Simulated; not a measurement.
# Structure: 2H-WSe₂ 3 layers, 3R (AB)

2H-WSe₂ 3 layers, 3R (AB); a = 3.284 Å in the plane. This is the relaxed structure, by PBE with D3(BJ) dispersion.

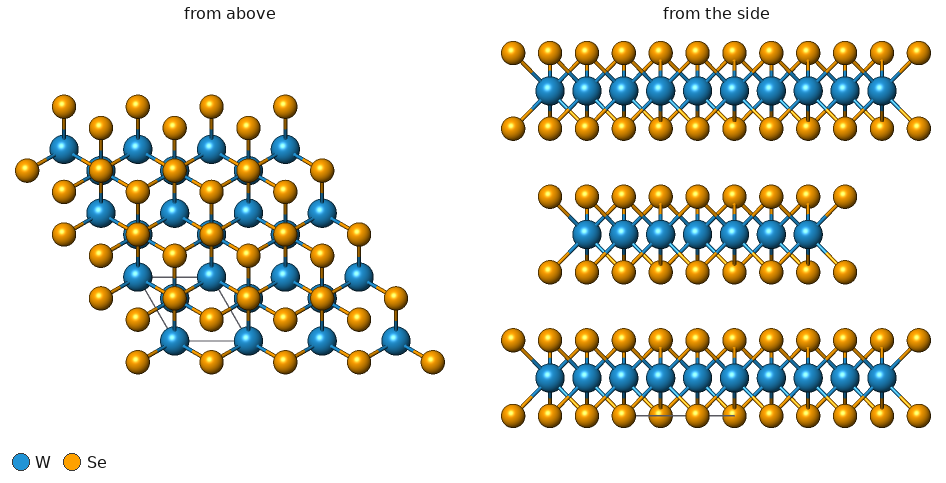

Three layers lie on one another. The gap between them, from the highest nuclei of one to the lowest of the next, measures 3.03 Å, and no bonds cross it. The closest atoms on its two sides are 3.57 Å apart. Each W has six Se neighbours, 2.53–2.54 Å away, at the corners of a trigonal prism. Seen from above, the lower neighbours of W hide right under the upper ones, as in any trigonal prism that stands upright.

The run (cell relaxation, PBE-D3(BJ), WSe2, 9 atoms, k-mesh 12×12×1, cutoff 420 eV) took 2.9 min on 4 threads of Intel Xeon Platinum 8375C at 2.90GHz (Ice Lake), shared host.
